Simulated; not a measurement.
# Ligand exchange: GeH2(CH3)F + C2HClF2 → GeH2F2 + C3H4ClF

Species: GeH2(CH3)F, singlet; C2HClF2 `F/C=C(\F)Cl`, singlet; GeH2F2 (difluorogermane) `[F][GeH2][F]`, singlet; C3H4ClF `C/C(Cl)=C/F`, singlet. The partners trade CH3 for F: Ge–CH3 and C–F bonds give way to Ge–F and C–CH3.

Shapes, held fixed at every level: PBE0-D4/def2-TZVP. Programs: an electronic-structure code. Electronic energies: no zero-point or thermal term.

| level | kind | ΔE (kJ/mol) | less CCSD(T)/def2-TZVPP | core time (sum over the molecules) |
| --- | --- | --- | --- | --- |
| PBE-D4/def2-TZVPP | GGA | -130.5 | +14.9 | 14 s |
| r2SCAN-D4/def2-TZVPP | meta-GGA | -138.9 | +6.5 | 25 s |
| B3LYP-D4/def2-TZVPP | global hybrid | -140.6 | +4.8 | 23 s |
| PBE0-D4/def2-TZVPP | global hybrid | -135.7 | +9.7 | 16 s |
| wB97X-V/def2-TZVPP | range-separated hybrid | -140.9 | +4.5 | 38 s |
| CCSD/def2-TZVPP | coupled cluster or CI | -146.3 | -0.9 | – |
| CCSD(T)/def2-TZVPP | coupled cluster or CI | -145.4 | 0.0 | 6.7 min |

The highest level, CCSD(T)/def2-TZVPP, gives ΔE = -145.4 kJ/mol; the levels span -146.3 to -130.5. The column of differences is taken from that level and isn't an error. No measured value is set beside it here. Relativity is left out for Ge unless named. Correlated rows may include outer-core shells of Ge, which these sets cover unevenly. Core time is wall time times threads, on shared x86 and Arm servers, and rough.

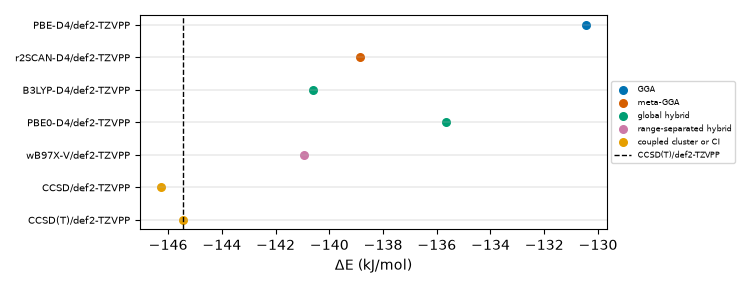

The values of the table, level by level.

Timing: 27 timed runs behind this (inputs of 5 to 9 atoms) took 0.85 s to 2 min of wall time each (median 3 s), on 2 threads (processor not recorded). Among them: PBE-D4/def2-TZVPP single point (4 runs), 0.85 to 2.7 s each; B3LYP-D4/def2-TZVPP single point (4 runs), 1.3 to 5 s each; wB97X-V/def2-TZVPP single point (4 runs), 2.2 to 7 s each; CCSD(T)/def2-TZVPP single point (4 runs), 8 s to 2 min each. The times give a sense of scale, and aren't a controlled comparison. The program was a development build.
